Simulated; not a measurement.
# NaAl2: structure types compared

2 trial structures of NaAl2 are relaxed, then compared.

Computed with an electronic-structure code (DFT PBE, scalar-relativistic, plane waves, PAW, unless a step's input says otherwise).

## Step 1: The system as given

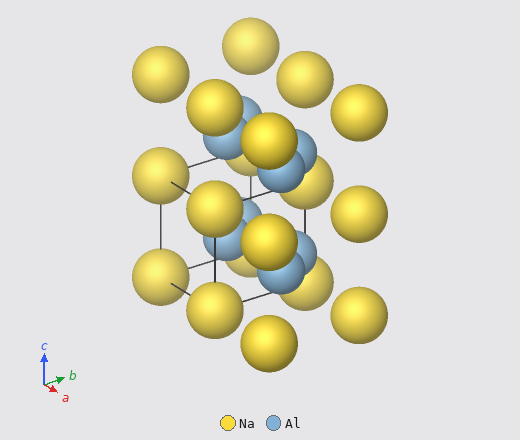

Start, viewed slightly off an axis; sodium yellow, aluminium light blue. 2×1×2 cells are drawn. Atoms on the faces are drawn again on the opposite ones.

As a file:

```xyz
3
Lattice="4.2987 0.0000 0.0000 -2.1494 3.7228 0.0000 0.0000 0.0000 3.0827" Properties=species:S:1:pos:R:3 pbc="T T T"
Na    0.0000    0.0000    0.0000
Al    0.0000    2.4819    1.4745
Al    2.1494    1.2409    1.6083
```

This is candidate A: YCd2 type (P-3m1, No. 164).

## Step 2: Quick check of gap, pressure and forces (candidate A)

Contents of input.yaml:

```yaml
crystal:
  lattice:
    - [4.2987171899, 0.0, 0.0]
    - [-2.1493585949, 3.7227982901, 0.0]
    - [0.0, 0.0, 3.0827127347]
  atoms:
    - { symbol: Na, position: [0.0, 0.0, 0.0] }
    - { symbol: Al, position: [0.3333333333, 0.6666666667, 0.4783] }
    - { symbol: Al, position: [0.6666666667, 0.3333333333, 0.5217] }
basis:
  ecutwfc: 420
kpoints:
  mp_grid: { grid: [6, 6, 6] }
hamiltonian:
  xc: pbe
scf:
  occupations: { method: gaussian, width: 0.1 }
  lower_state_search: "off"
output:
  forces: true
  stress: true
  eigenvalues: true
```

Launch:

```bash
$ dft run input.yaml --threads 1 --pin off --max-ram 2560MiB --backend cpu --events-out ev --progress --plain --runs-dir out
```

The log of the run, cut to the lines that bear on the results:

```text
Warning: RAYON_NUM_THREADS=1 ignored (pool sized by the plan → 1); use --threads N
[...]
Pseudopotentials: kind: paw
Pseudopotential: Na, paw, valence charge 9, recommended cutoff 420 eV (normal), Na.paw
Pseudopotential: Al, paw, valence charge 3, recommended cutoff 420 eV (normal), Al.paw
Functional definition: PBE
[...]
Crystal: 3 atoms, lattice volume = 49.333 Å³
Basis set: ecut = 420 eV, 965 PW (Γ), exchange–correlation on 60×60×48 points (8 copies of the dense FFT grid, shifted against one another)
Bands: 12, of which v1, the nominal top of the filled ones, is band 8 counted from 1 (7 counted from 0)
Symmetry: 12 space group operations
Space group: P-3m1 (ITA 164), of the structure as read, at distance tolerance 3.7e-5 Å
[...]
SCF converged after 6 iterations
Free energy (F): -2560.376740 eV
[...]
E sigma→0 (E₀):  -2560.373406 eV
Entropy (-TS):   -0.006669 eV (-2.223 meV/atom)
Fermi energy:    7.183008 eV
[...]
--- Forces (eV/Å), atoms counted from 1 ---
  atom   1  Na     0.00000000     0.00000000     0.00000000
  atom   2  Al     0.00000000    -0.00000000     0.00938358
  atom   3  Al    -0.00000000     0.00000000    -0.00938358
[...]
--- Stress (GPa, compression-positive) ---
       22.432082      -0.000000       0.000000
       -0.000000      22.432082      -0.000000
        0.000000      -0.000000      10.897771
  P = ⅓ Tr σ = 18.5873 GPa (185.873 kbar)
--- Band table (eV; the first three rows and the last of 34) ---
  k-point 0: bands = ["-44.8553", "-16.8034", "-16.8034", "-16.7535", "-2.2493", "6.3549", "6.3549", "8.1171", "8.9215", "8.9215", "11.4820", "12.1236"]
[...]
```

It took 1.5 s on 1 thread of Arm Neoverse V1, shared host; peak memory 0.28 GiB.

The probe gives pressure 18.6 GPa, largest force 0.01 eV/Å, gap on this mesh none (metal). With stress or forces this large, a rough relaxation on a coarse mesh goes ahead of the careful one.

## Step 3: A loose first relaxation (candidate A)

input.yaml: that of step 2 with these lines changed.

```diff
@@ -22 +22,6 @@
   eigenvalues: true
+relax:
+  adjacent_minimum: "off"
+  f_tol: 0.04
+  max_steps: 70
+  cell: { stress_tol: 0.4 }
```

Launch:

```bash
$ dft run input.yaml --threads 1 --pin off --max-ram 2560MiB --backend cpu --events-out ev --progress --plain --runs-dir out
```

The log of the run:

```text
Warning: RAYON_NUM_THREADS=1 ignored (pool sized by the plan → 1); use --threads N
Engine: dft, aarch64-unknown-linux-gnu
Pseudopotentials: kind: paw
Pseudopotential: Na, paw, valence charge 9, recommended cutoff 420 eV (normal), Na.paw
Pseudopotential: Al, paw, valence charge 3, recommended cutoff 420 eV (normal), Al.paw
Functional definition: PBE
  parameter kappa = 0.804
  parameter beta = 0.06672455060314922
  exchange = pbe_x(kappa = kappa, mu = beta*pi^2/3)
  correlation = pbe_c(beta = beta)
Crystal: 3 atoms, lattice volume = 49.333 Å³
Basis set: ecut = 420 eV, 965 PW (Γ), exchange–correlation on 60×60×48 points (8 copies of the dense FFT grid, shifted against one another)
Bands: 12, of which v1, the nominal top of the filled ones, is band 8 counted from 1 (7 counted from 0)
Symmetry: 12 space group operations
Space group: P-3m1 (ITA 164), of the structure as read, at distance tolerance 3.7e-5 Å
k-points: 34 of 216
Non-local potential: Na, projectors of the file, l = 0: 3, l = 1: 2, l = 2: 1
Non-local potential: Al, projectors of the file, l = 0: 2, l = 1: 2, l = 2: 1
PAW form: soft (Blöchl's): semilocal exchange-correlation on the pseudo side does not see the compensation charge
PAW one-centre angular grid: Na, 110 points (default); XC on 64 Gauss nodes
PAW one-centre angular grid: Al, 110 points (default); XC on 64 Gauss nodes
Initial density: superposition of atomic densities (neutral atoms: chi_scale 0, normalization atom), corrected by the library's trained network
Initial wavefunctions: pseudopotential atomic-orbital guess
Functional: x = pbe(κ = 0.804, μ = 0.2195149727645171), c = pbe(β = 0.06672455060314922)
SCF iter   1: F=—  HF=-2560.377731 eV  |F-HF|=—  |Δ(HF+E_count)|=         —  Δρ=2.35e-3  dr2=3.22e-3  ethr=1.77e-3  ⟨swp⟩=5.3  Hψ=2564  notcnv=0
preconditioner: auto → none  [insulator: Δε(μ)=0.106 eV  Ē_g=7.770 eV  σ=0.100 eV  W_gap=0.51  n_scr=8 (ndim 8)  ℏωp=14.0 eV  f_vac=0.000  D(μ)=1.38/eV (n_scr^D=8)  ε∞_Penn≈4.2]
SCF iter   2: F=—  HF=-2560.376849 eV  |F-HF|=—  |Δ(HF+E_count)|=   8.82e-4  Δρ=9.58e-4  dr2=4.96e-4  ethr=2.15e-5  ⟨swp⟩=1.0  Hψ=682  notcnv=0
SCF iter   3: F=—  HF=-2560.376814 eV  |F-HF|=—  |Δ(HF+E_count)|=   3.52e-5  Δρ=1.17e-4  dr2=4.52e-6  ethr=3.31e-6  ⟨swp⟩=1.3  Hψ=446  notcnv=0
SCF iter   4: F=—  HF=-2560.376740 eV  |F-HF|=—  |Δ(HF+E_count)|=   7.36e-5  Δρ=2.35e-5  dr2=1.44e-7  ethr=3.01e-8  ⟨swp⟩=2.0  Hψ=597  notcnv=0
iter 5 did not close the SCF: its close was put off for the readings that it lacked (scf_convergence_deferred on its scf_iter line)
SCF iter   5: F=-2560.376740 eV  HF=-2560.376740 eV  |F-HF|=6.31e-9  |Δ(HF+E_count)|=   3.70e-8  Δρ=4.76e-6  dr2=5.98e-9  ethr=9.60e-10  ⟨swp⟩=2.1  Hψ=558  notcnv=0
SCF iter   6: F=-2560.376740 eV  HF=-2560.376740 eV  |F-HF|=3.99e-10  |Δ(HF+E_count)|=   7.07e-9  Δρ=1.60e-6  dr2=3.92e-10  ethr=3.99e-11  ⟨swp⟩=2.6  Hψ=1490  notcnv=0
SCF 1 converged in 6 iterations: F = -2560.376740 eV  dr2 = 3.92e-10
relax step   1: F+E_penalty+E_count = -2560.37674021 eV  Δ(F+E_penalty+E_count) = +0.000e0 eV  max|allowed force component| = 9.384e-3 eV/Å  Δτ_max = 0.0000 Å  P = +18.587 GPa  Ω = 49.333 Å³  (6 SCF iters, dr2 threshold 1.00e-7 eV, accepted)
Crystal: 3 atoms, lattice volume = 56.289 Å³
Basis set: ecut = 420 eV, 1085 PW (Γ), exchange–correlation on 60×60×48 points (8 copies of the dense FFT grid, shifted against one another)
Initial density: handed on by an earlier stage of this run
Initial wavefunctions: those handed on with the density
iter 1 solved again at ethr=1.22e-4 eV; its pass at ethr=3.10e-3 eV (dr2=1.84e-2 eV) is discarded
SCF iter   1: F=—  HF=-2560.920648 eV  |F-HF|=—  |Δ(HF+E_count)|=         —  Δρ=4.67e-3  dr2=1.83e-2  ethr=1.22e-4  ⟨swp⟩=1.0  Hψ=2967  notcnv=0
preconditioner: auto → none  [metal: Δε(μ)=0.014 eV  Ē_g=7.233 eV  σ=0.100 eV  W_gap=0.08  n_scr=8 (ndim 8)  ℏωp=13.1 eV  f_vac=0.000  D(μ)=1.63/eV (n_scr^D=8)]
SCF iter   2: F=—  HF=-2560.912238 eV  |F-HF|=—  |Δ(HF+E_count)|=   8.41e-3  Δρ=1.68e-3  dr2=1.68e-3  ethr=1.22e-4  ⟨swp⟩=1.9  Hψ=497  notcnv=0
SCF iter   3: F=—  HF=-2560.911138 eV  |F-HF|=—  |Δ(HF+E_count)|=   1.10e-3  Δρ=3.34e-4  dr2=5.95e-5  ethr=1.12e-5  ⟨swp⟩=2.2  Hψ=512  notcnv=0
SCF iter   4: F=—  HF=-2560.911081 eV  |F-HF|=—  |Δ(HF+E_count)|=   5.71e-5  Δρ=8.38e-5  dr2=2.11e-6  ethr=3.97e-7  ⟨swp⟩=2.2  Hψ=553  notcnv=0
SCF iter   5: F=-2560.911080 eV  HF=-2560.911080 eV  |F-HF|=1.43e-8  |Δ(HF+E_count)|=   1.08e-6  Δρ=8.07e-6  dr2=2.19e-8  ethr=2.00e-9  ⟨swp⟩=5.9  Hψ=2138  notcnv=0
SCF 2 converged in 5 iterations: F = -2560.911080 eV  dr2 = 2.19e-8
relax step   2: F+E_penalty+E_count = -2560.91108023 eV  Δ(F+E_penalty+E_count) = -5.343e-1 eV  max|allowed force component| = 6.657e-2 eV/Å  Δτ_max = 0.0098 Å  P = +6.517 GPa  Ω = 56.289 Å³  energy of the carried Pulay correction = -1.786e-3 eV  (5 SCF iters, dr2 threshold 3.00e-7 eV, accepted)
Crystal: 3 atoms, lattice volume = 61.482 Å³
Basis set: ecut = 420 eV, 1241 PW (Γ), exchange–correlation on 60×60×48 points (8 copies of the dense FFT grid, shifted against one another)
iter 1 solved again at ethr=2.03e-5 eV; its pass at ethr=3.10e-3 eV (dr2=3.05e-3 eV) is discarded
SCF iter   1: F=—  HF=-2561.034773 eV  |F-HF|=—  |Δ(HF+E_count)|=         —  Δρ=1.88e-3  dr2=3.06e-3  ethr=2.03e-5  ⟨swp⟩=1.1  Hψ=2917  notcnv=0
preconditioner: auto → none  [metal: Δε(μ)=0.034 eV  Ē_g=6.900 eV  σ=0.100 eV  W_gap=0.19  n_scr=8 (ndim 8)  ℏωp=12.5 eV  f_vac=0.000  D(μ)=1.56/eV (n_scr^D=8)]
SCF iter   2: F=—  HF=-2561.033379 eV  |F-HF|=—  |Δ(HF+E_count)|=   1.39e-3  Δρ=7.91e-4  dr2=4.18e-4  ethr=2.03e-5  ⟨swp⟩=1.4  Hψ=464  notcnv=0
SCF iter   3: F=—  HF=-2561.033142 eV  |F-HF|=—  |Δ(HF+E_count)|=   2.37e-4  Δρ=1.28e-4  dr2=8.76e-6  ethr=2.79e-6  ⟨swp⟩=2.1  Hψ=499  notcnv=0
SCF iter   4: F=—  HF=-2561.033150 eV  |F-HF|=—  |Δ(HF+E_count)|=   7.90e-6  Δρ=3.50e-5  dr2=3.85e-7  ethr=5.84e-8  ⟨swp⟩=2.4  Hψ=639  notcnv=0
SCF iter   5: F=-2561.033150 eV  HF=-2561.033150 eV  |F-HF|=5.40e-9  |Δ(HF+E_count)|=   1.71e-7  Δρ=4.64e-6  dr2=9.69e-9  ethr=2.00e-9  ⟨swp⟩=5.0  Hψ=1882  notcnv=0
SCF 3 converged in 5 iterations: F = -2561.033150 eV  dr2 = 9.69e-9
relax step   3: F+E_penalty+E_count = -2561.03314991 eV  Δ(F+E_penalty+E_count) = -1.221e-1 eV  max|allowed force component| = 4.406e-2 eV/Å  Δτ_max = 0.0309 Å  P = +1.521 GPa  Ω = 61.482 Å³  energy of the carried Pulay correction = -2.962e-3 eV  (5 SCF iters, dr2 threshold 3.00e-7 eV, accepted)
Crystal: 3 atoms, lattice volume = 63.617 Å³
Basis set: ecut = 420 eV, 1265 PW (Γ), exchange–correlation on 60×60×48 points (8 copies of the dense FFT grid, shifted against one another)
iter 1 solved again at ethr=2.39e-5 eV; its pass at ethr=3.10e-3 eV (dr2=3.59e-3 eV) is discarded
SCF iter   1: F=—  HF=-2561.042805 eV  |F-HF|=—  |Δ(HF+E_count)|=         —  Δρ=1.94e-3  dr2=3.60e-3  ethr=2.39e-5  ⟨swp⟩=1.0  Hψ=2951  notcnv=0
preconditioner: auto → none  [metal: Δε(μ)=0.043 eV  Ē_g=6.763 eV  σ=0.100 eV  W_gap=0.23  n_scr=8 (ndim 8)  ℏωp=12.3 eV  f_vac=0.000  D(μ)=1.49/eV (n_scr^D=8)]
SCF iter   2: F=—  HF=-2561.041619 eV  |F-HF|=—  |Δ(HF+E_count)|=   1.19e-3  Δρ=6.82e-4  dr2=3.74e-4  ethr=2.39e-5  ⟨swp⟩=1.3  Hψ=432  notcnv=0
SCF iter   3: F=—  HF=-2561.041496 eV  |F-HF|=—  |Δ(HF+E_count)|=   1.23e-4  Δρ=8.73e-5  dr2=4.93e-6  ethr=2.49e-6  ⟨swp⟩=2.2  Hψ=511  notcnv=0
SCF iter   4: F=—  HF=-2561.041552 eV  |F-HF|=—  |Δ(HF+E_count)|=   5.60e-5  Δρ=2.79e-5  dr2=2.62e-7  ethr=2.00e-9  ⟨swp⟩=6.5  Hψ=2212  notcnv=0
SCF iter   5: F=-2561.041552 eV  HF=-2561.041552 eV  |F-HF|=1.72e-10  |Δ(HF+E_count)|=   1.59e-7  Δρ=2.52e-6  dr2=4.76e-9  ethr=1.74e-9  ⟨swp⟩=2.9  Hψ=1443  notcnv=0
SCF 4 converged in 5 iterations: F = -2561.041552 eV  dr2 = 4.76e-9
relax step   4: F+E_penalty+E_count = -2561.04155207 eV  Δ(F+E_penalty+E_count) = -8.402e-3 eV  max|allowed force component| = 2.620e-3 eV/Å  Δτ_max = 0.0246 Å  P = -0.290 GPa  Ω = 63.617 Å³  energy of the carried Pulay correction = -3.426e-3 eV  (5 SCF iters, dr2 threshold 3.00e-7 eV, accepted)
Crystal: 3 atoms, lattice volume = 63.486 Å³
Basis set: ecut = 420 eV, 1277 PW (Γ), exchange–correlation on 60×60×48 points (8 copies of the dense FFT grid, shifted against one another)
iter 1 solved again at ethr=6.71e-6 eV; its pass at ethr=3.10e-3 eV (dr2=1.01e-3 eV) is discarded
SCF iter   1: F=—  HF=-2561.043456 eV  |F-HF|=—  |Δ(HF+E_count)|=         —  Δρ=1.00e-3  dr2=1.02e-3  ethr=6.71e-6  ⟨swp⟩=2.0  Hψ=2825  notcnv=0
preconditioner: auto → none  [metal: Δε(μ)=0.032 eV  Ē_g=6.785 eV  σ=0.100 eV  W_gap=0.17  n_scr=8 (ndim 8)  ℏωp=12.3 eV  f_vac=0.000  D(μ)=1.44/eV (n_scr^D=8)]
SCF iter   2: F=—  HF=-2561.043136 eV  |F-HF|=—  |Δ(HF+E_count)|=   3.20e-4  Δρ=3.28e-4  dr2=9.16e-5  ethr=6.71e-6  ⟨swp⟩=1.4  Hψ=439  notcnv=0
SCF iter   3: F=—  HF=-2561.043159 eV  |F-HF|=—  |Δ(HF+E_count)|=   2.26e-5  Δρ=4.04e-5  dr2=8.60e-7  ethr=6.10e-7  ⟨swp⟩=2.1  Hψ=502  notcnv=0
SCF iter   4: F=-2561.043158 eV  HF=-2561.043158 eV  |F-HF|=6.67e-8  |Δ(HF+E_count)|=   2.75e-7  Δρ=1.34e-5  dr2=7.22e-8  ethr=2.00e-9  ⟨swp⟩=5.1  Hψ=2057  notcnv=0
SCF 5 converged in 4 iterations: F = -2561.043158 eV  dr2 = 7.22e-8
relax step   5: F+E_penalty+E_count = -2561.04315826 eV  Δ(F+E_penalty+E_count) = -1.606e-3 eV  max|allowed force component| = 7.195e-5 eV/Å  Δτ_max = 0.0015 Å  P = -0.009 GPa  Ω = 63.486 Å³  energy of the carried Pulay correction = -3.390e-3 eV  (4 SCF iters, dr2 threshold 3.00e-7 eV, accepted)
Basis set: ecut = 420 eV, 1277 PW (Γ), exchange–correlation on 64×64×48 points (8 copies of the dense FFT grid, shifted against one another)
Initial wavefunctions: pseudopotential atomic-orbital guess (no wavefunctions were taken with the density)
iter 1 solved again at ethr=2.57e-7 eV; its pass at ethr=3.10e-3 eV (dr2=3.86e-5 eV) is discarded
SCF iter   1: F=—  HF=-2561.053890 eV  |F-HF|=—  |Δ(HF+E_count)|=         —  Δρ=5.94e-4  dr2=1.53e-5  ethr=2.57e-7  ⟨swp⟩=2.3  Hψ=3475  notcnv=0
preconditioner: auto → none  [metal: Δε(μ)=0.034 eV  Ē_g=6.782 eV  σ=0.100 eV  W_gap=0.19  n_scr=8 (ndim 8)  ℏωp=12.3 eV  f_vac=0.000  D(μ)=1.48/eV (n_scr^D=8)]
SCF iter   2: F=—  HF=-2561.054943 eV  |F-HF|=—  |Δ(HF+E_count)|=   1.05e-3  Δρ=2.87e-4  dr2=2.24e-6  ethr=1.02e-7  ⟨swp⟩=2.0  Hψ=652  notcnv=0
SCF iter   3: F=—  HF=-2561.055265 eV  |F-HF|=—  |Δ(HF+E_count)|=   3.23e-4  Δρ=8.30e-5  dr2=2.49e-7  ethr=1.49e-8  ⟨swp⟩=2.1  Hψ=633  notcnv=0
SCF iter   4: F=—  HF=-2561.055292 eV  |F-HF|=—  |Δ(HF+E_count)|=   2.68e-5  Δρ=4.02e-6  dr2=9.42e-9  ethr=1.66e-9  ⟨swp⟩=2.0  Hψ=630  notcnv=0
SCF iter   5: F=-2561.055292 eV  HF=-2561.055292 eV  |F-HF|=2.75e-9  |Δ(HF+E_count)|=   2.85e-9  Δρ=1.16e-6  dr2=4.50e-10  ethr=1.28e-11  ⟨swp⟩=4.4  Hψ=1404  notcnv=0
SCF 6 converged in 5 iterations: F = -2561.055292 eV  dr2 = 4.50e-10
relax step   6: F+E_penalty+E_count = -2561.05529195 eV  Δ(F+E_penalty+E_count) = -1.213e-2 eV  max|allowed force component| = 7.516e-5 eV/Å  Δτ_max = 0.0000 Å  P = +0.241 GPa  Ω = 63.486 Å³  stress off target by 2.93e-1 GPa  SCF on the basis re-selected at this cell (its energy is not comparable with the rows above)  (5 SCF iters)
basis re-selected at this cell: Δ(F+E_penalty+E_count) = -1.213e-2 eV, ΔP = +0.249 GPa vs the last step (what re-selecting the basis moved, of the pressure what is left beyond the Pulay correction that the steps carried, after the strain that the cell walked since its last selection, with what the two solves' SCF thresholds leave and, on support functions, any second-order correction that the steps lacked; it is no measure of the basis error at this ecutwfc). The dense FFT grid was sized anew with the basis: this SCF ran on 32×32×24 points, the steps before it on 30×30×24, so part of this shift can come from that change (see relax.cell in the input reference). This SCF's stress stands 2.93e-1 GPa from its target on what of the cell is left free (relax.cell.stress_tol is 4.00e-1 GPa) and its largest allowed force component is 7.52e-5 eV/Å (relax.f_tol is 4.00e-2 eV/Å): within both
SCF converged after 5 iterations
Free energy (F): -2561.055292 eV
Harris-Foulkes:  -2561.055292 eV  (|F-HF|=2.75e-9)
Internal energy: -2561.047875 eV  (E = F + TS)
E sigma→0 (E₀):  -2561.051583 eV
Entropy (-TS):   -0.007417 eV (-2.472 meV/atom)
Fermi energy:    4.961759 eV
--- Per-component energies (eV) ---
  E_band       = -197.477219
  E_kinetic    = 162.561565
  E_local      = -1434.861245  (includes V_loc(G=0)·N_el)
  E_nonlocal   = 136.848417
  E_hartree    = 545.073912
  E_xc         = -116.315058
  E_vxc        = -105.177368  (∫ρ·V_xc dr)
  E_paw        = -1197.821621  (= ΣΔE_a)
  E_vpaw       = -46.996347  (= ΣTr[D̂ρ^β])
  E_aug_tail   = -0.000035  (compensation charges beyond the density's cutoff)
  E_ewald      = -656.533810
  E_smearing   = -0.007417  (= −TS)
  E_closure    = -0.000000  (closes the sum)
  Σ components = -2561.055292   (vs F -2561.055292, Δ=0.00e0)
--- Forces (eV/Å), atoms counted from 1 ---
  atom   1  Na    -0.00000000     0.00000000     0.00000000
  atom   2  Al     0.00000000     0.00000000     0.00007516
  atom   3  Al    -0.00000000    -0.00000000    -0.00007516
  max |Σ_I F_I| component: 9.25e-18 eV/Å
--- Stress (GPa, compression-positive) ---
        0.215052      -0.000000       0.000000
        0.000000       0.215052       0.000000
        0.000000       0.000000       0.292603
  P = ⅓ Tr σ = 0.2409 GPa (2.409 kbar)
--- Band table (eV; the first three rows and the last of 34) ---
  k-point 0: bands = ["-47.1405", "-19.0672", "-19.0672", "-19.0574", "-3.2446", "4.3334", "4.3334", "5.0055", "6.6184", "6.6184", "8.8700", "9.1362"]
  k-point 1: bands = ["-47.1398", "-19.0727", "-19.0654", "-19.0654", "-2.9034", "4.6192", "4.6192", "5.3623", "5.8798", "6.8828", "6.8828", "10.1019"]
  k-point 2: bands = ["-47.1383", "-19.1033", "-19.0616", "-19.0616", "-1.9430", "2.9730", "5.3824", "5.3824", "6.4187", "7.5878", "7.5878", "10.4470"]
  k-point 33: bands = ["-47.1376", "-19.1173", "-19.0621", "-19.0621", "1.2531", "1.2531", "3.3508", "3.6072", "3.6072", "6.8058", "10.4685", "10.9276"]
--- Relaxed structure (5 steps of the walk, 5 accepted, 1 SCFs on fresh bases) ---
  F+E_penalty+E_count = -2561.05529195 eV   max|allowed force component| = 7.516e-5 eV/Å   (the final SCF, on the basis selected at the relaxed cell)
  cell:  # Å, volume = 63.4862 Å³
    - [4.672190617709484, -3.1375501319700873e-11, -5.568129739438241e-33]
    - [-2.33609530882757, 4.04623576627541, 3.5660338111866124e-33]
    - [-3.993038782971639e-33, 6.475198026440496e-34, 3.358207346603303]
  atoms:
    - { symbol: Na, position: [3.9824386037348687e-35, 3.0880795985268264e-46, -1.875754273663155e-19] }
    - { symbol: Al, position: [0.3333333333333333, 0.6666666666666666, 0.4999864609535401] }
    - { symbol: Al, position: [0.6666666666666666, 0.3333333333333333, 0.50001353904646] }
```

It took 9.9 s on 1 thread of Arm Neoverse V1, shared host; peak memory 0.31 GiB.

Relaxation path:

| step | E - E(step 1) (eV/cell) | largest force component (eV/Å) | pressure (GPa) | volume (Å³) |
| --- | --- | --- | --- | --- |
| 1 | 0.0000 | 0.0094 | 18.59 | 49.33 |
| 2 | -0.5343 | 0.0666 | 6.52 | 56.29 |
| 3 | -0.6564 | 0.0441 | 1.52 | 61.48 |
| 4 | -0.6648 | 0.0026 | -0.29 | 63.62 |
| 5 | -0.6664 | 0.0001 | -0.01 | 63.49 |
| 6 | -0.6786 | 0.0001 | 0.24 | 63.49 |

Step 1 is the start. Step 6 repeats the geometry before it on a plane-wave basis chosen anew for that cell, so its energy need not be comparable with the rows above.

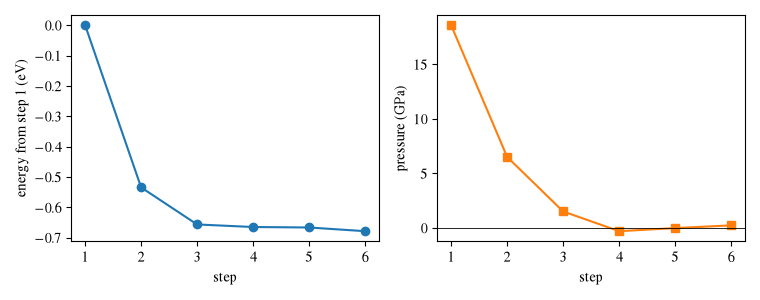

Energy and pressure along the relaxation.

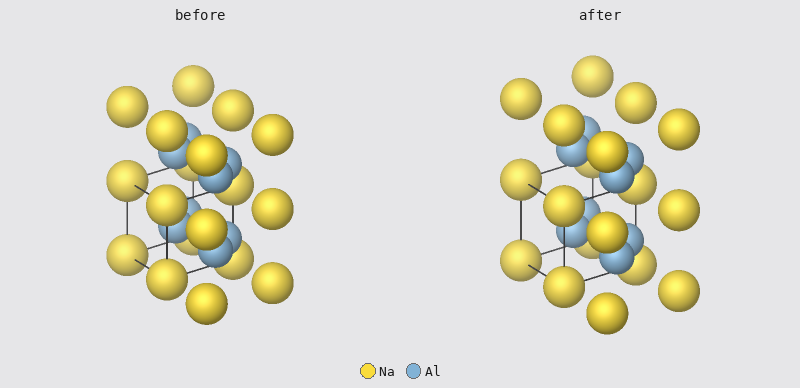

The structure before (left) and after (right) the relaxation, drawn at the same scale.

|  | before | after | change |
| --- | --- | --- | --- |
| a (Å) | 4.299 | 4.672 | +8.7 % |
| b (Å) | 4.299 | 4.672 | +8.7 % |
| c (Å) | 3.083 | 3.358 | +8.9 % |
| volume (Å³/atom) | 16.44 | 21.16 | +28.7 % |
| shortest distance (Å) | 2.485 | 2.697 | +8.5 % |
| space group (0.01 Å) | P-3m1 | P6/mmm | changed |

(Continued in part 2 of 4.)
